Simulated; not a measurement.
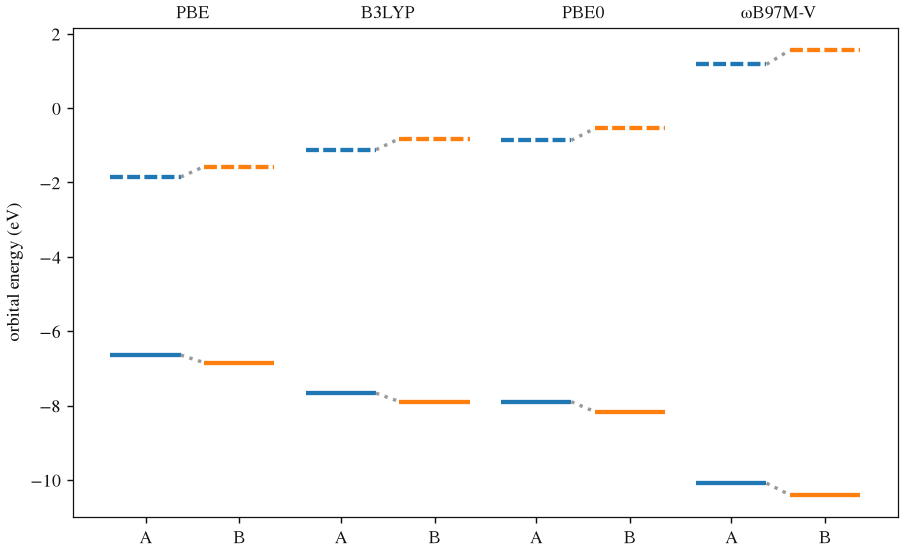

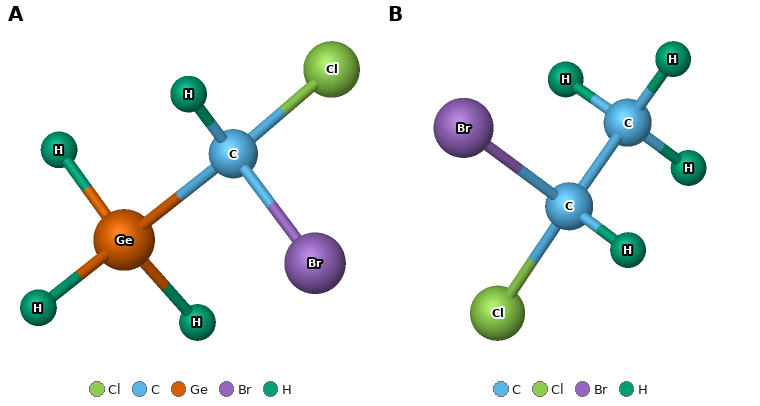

One change: A, CH₄BrClGe (SMILES Cl[C@@H]([GeH3])Br), becomes B, C₂H₄BrCl (SMILES C[C@H](Cl)Br). GeH₃ on C is replaced by CH₃. HOMO (solid) and LUMO (dashed) computed in def2-TZVPP at PBE0-D4/def2-TZVP geometries, both minima by their frequencies, gas phase. Empty levels above zero depend strongly on the basis.

### What does the change do to HOMO and LUMO?

PBE: the HOMO falls by 0.20 eV, the LUMO rises by 0.28 eV, and the separation goes from 4.79 to 5.27 eV. B3LYP: the HOMO falls by 0.23 eV, the LUMO rises by 0.30 eV, and the separation goes from 6.55 to 7.07 eV. PBE0: the HOMO falls by 0.27 eV, the LUMO rises by 0.32 eV, and the separation goes from 7.03 to 7.61 eV. ωB97M-V: the HOMO falls by 0.32 eV, the LUMO rises by 0.38 eV, and the separation goes from 11.26 to 11.96 eV.

### Do the functionals agree on the effect?

They agree on the direction for both levels; the HOMO shift lies between −0.32 and −0.20 eV and the LUMO shift between 0.28 and 0.38 eV, while the separations themselves differ by up to 6.7 eV between functionals.
